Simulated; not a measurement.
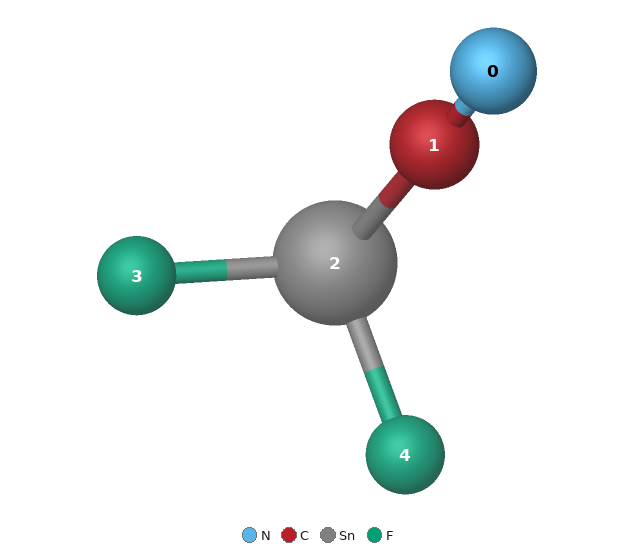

The structure as it stands in the input. Atoms are numbered from 0, in the order of the input.

Input:

```yaml
crystal:
  periodic: [false, false, false]
  atoms:
    - {symbol: N, position_ang: [1.316436, -1.575839, 1.359709]}
    - {symbol: C, position_ang: [0.644056, -0.817591, 0.809647]}
    - {symbol: Sn, position_ang: [-0.707933, 0.614059, 0.020019]}
    - {symbol: F, position_ang: [-1.578759, -0.248604, -1.438850]}
    - {symbol: F, position_ang: [0.376098, 1.954375, -0.791926]}
basis:
  gaussian: {orbitals: def2-SVP}
magnetization: {spin_polarized: true, initial_magnetization: 1}
hamiltonian: {xc: {name: BLYP}, dispersion: d3bj}
md: {timestep: 0.5 fs, n_steps: 30, ensemble: nve, temperature: 1500, initial_velocities: maxwell_boltzmann, seed: 613}
```

It was started with:

```sh
dft run in.yaml --threads 4 --pin off --events-out ev --progress --plain --max-ram 10444MiB
```

Result (its end):

```
mean field -13783.24536730 eV, -506.5249246291 hartree, gradient 1.2e-5 eV, S^2 0.752077; 3 other end points of the search recorded, 0 dependent functions left out
the calculation of the forces begins
reference -13783.24566316 eV, -506.5249355016 hartree; 27, 26 occupied and 55, 56 virtual orbitals, 917 factors
md step    30: t =    15.00 fs  T =  1504.7 K  F+E_penalty+E_count = -13783.45397269 eV  E_kin = 0.583498 eV  conserved = -13782.87047450 eV  (64 SCF iters)
Total energy: -13783.45426855 eV, -506.5326016083 hartree
Atom 0 at     1.411567    -1.766552     1.481926 Å, force     0.651721    -0.735562     0.517014 eV/Å
Atom 1 at     0.687450    -1.056551     0.902959 Å, force    -1.170278     1.610544    -0.924187 eV/Å
Atom 2 at    -0.708151     0.644731     0.008052 Å, force     0.579381    -0.640456     0.444565 eV/Å
Atom 3 at    -1.607372    -0.311908    -1.453792 Å, force    -0.029894     0.024810    -0.112445 eV/Å
Atom 4 at     0.308503     2.117706    -0.851309 Å, force    -0.030930    -0.259336     0.075053 eV/Å
Dipole moment:    -0.498088     0.429325     0.249144 e Å
```

The run converged.

Cost: the run behind this (5 atoms in its input) took 33 s of wall time on 4 threads of Arm Neoverse V1. The host was shared, so the time is rough. The program was a development build.
